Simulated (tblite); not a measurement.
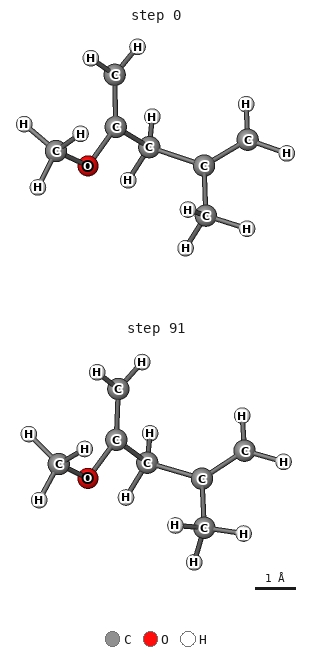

The structure of C7H12O before (top) and after (bottom) a relaxation, at one scale.

The picture is a ball-and-stick view, seen at a tilt.

Method: tblite, GFN2-xTB geometry optimisation, gas phase. 

Q: Summarise the run.

A: Over 91 geometry steps the energy falls by 0.108 eV. The atom that moves furthest after the best rigid fit is an H atom (0.37 Å). Largest moves by element: H 0.37 Å, C 0.10 Å, O 0.05 Å. Near-neighbour distances that change, for instance: C–C 1.348 → 1.326 Å, C–O 1.425 → 1.405 Å, C–H 1.107 → 1.091 Å, C–C 1.510 → 1.497 Å. Among the angles between lasting bonds that change: H–C–H 104.4° → 109.5°, C–C–C 113.3° → 110.0°, C–C–O 114.1° → 110.9°.
